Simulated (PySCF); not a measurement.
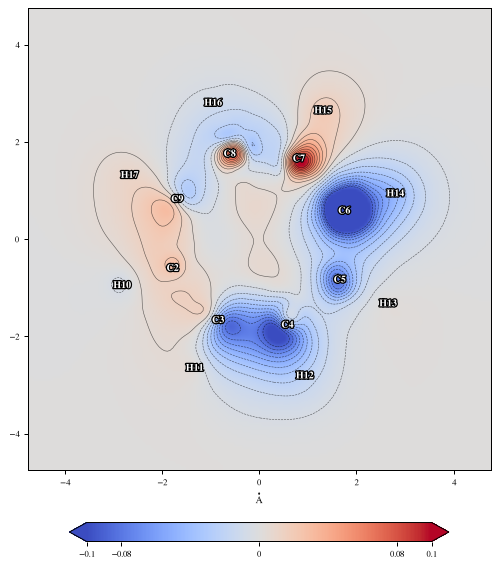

*C$_{8}$H$_{12}$LaN$_{2}$ (charge −1). The HOMO−1 on the plane of atoms C2, C9 and C8 (values in Å⁻³ᐟ²; the overall sign is arbitrary).*

Core potentials replace the inner electrons of La.

Method: PySCF, RKS PBE, La lcecp-1-SVP with ECP46, C def2-SVP, H def2-SVP, N def2-SVP; non-relativistic Hamiltonian with scalar-relativistic core potentials where named; density fitting.

Input file:

```
mol = gto.M(atom='''
La     0.00000     0.00000    -0.57697
C      1.86174     0.02428     1.64491
C      1.29872     1.32924     1.59309
C     -0.02810     1.85859     1.55574
C     -1.33886     1.29878     1.60947
C     -1.86174    -0.02428     1.64491
C     -1.29872    -1.32924     1.59309
C      0.02810    -1.85859     1.55574
C      1.33886    -1.29878     1.60947
H      2.96545     0.04171     1.61737
H      2.06701     2.11887     1.52029
H     -0.04059     2.95961     1.47105
H     -2.12934     2.06807     1.56036
H     -2.96545    -0.04171     1.61737
H     -2.06701    -2.11887     1.52029
H      0.04059    -2.95961     1.47105
H      2.12934    -2.06807     1.56036
N      1.67118    -0.19044    -2.24781
H      2.65721    -0.46956    -2.12943
H      1.57725     0.02517    -3.25184
N     -1.67118     0.19044    -2.24781
H     -2.65721     0.46956    -2.12943
H     -1.57725    -0.02517    -3.25184''',
    basis={'La': 'lcecp-1-SVP', 'C': 'def2-SVP', 'H': 'def2-SVP', 'N': 'def2-SVP'},
    ecp={'La': 'lcecp-1-SVP'},
    charge=-1, spin=0)
mf = dft.RKS(mol, xc='PBE')
mf.grids.atom_grid = (75, 302)  # f atoms: at least (60, 302), unpruned
mf = mf.density_fit()  # La AutoAux, C def2-universal-JKFIT, H def2-universal-JKFIT, N def2-universal-JKFIT
mf.conv_tol = 1e-09; mf.max_cycle = 55
mf.kernel(dm0)
```

Command:

```sh
OMP_NUM_THREADS=4 python run.py
```

Describe this orbital and give its energy.

Its weight (Hirshfeld) is mainly on C2 (about 15 %), C6 (about 15 %), C4 (about 15 %), C8 (about 15 %), La1 (about 10 %), C5 (about 5 %) and C9 (about 5 %). Its energy is −0.29 eV.

The PySCF run behind this (23 atoms in its input) took 22 s (wall time) on 4 threads of Arm Neoverse V1. The host was shared, so the time is rough.
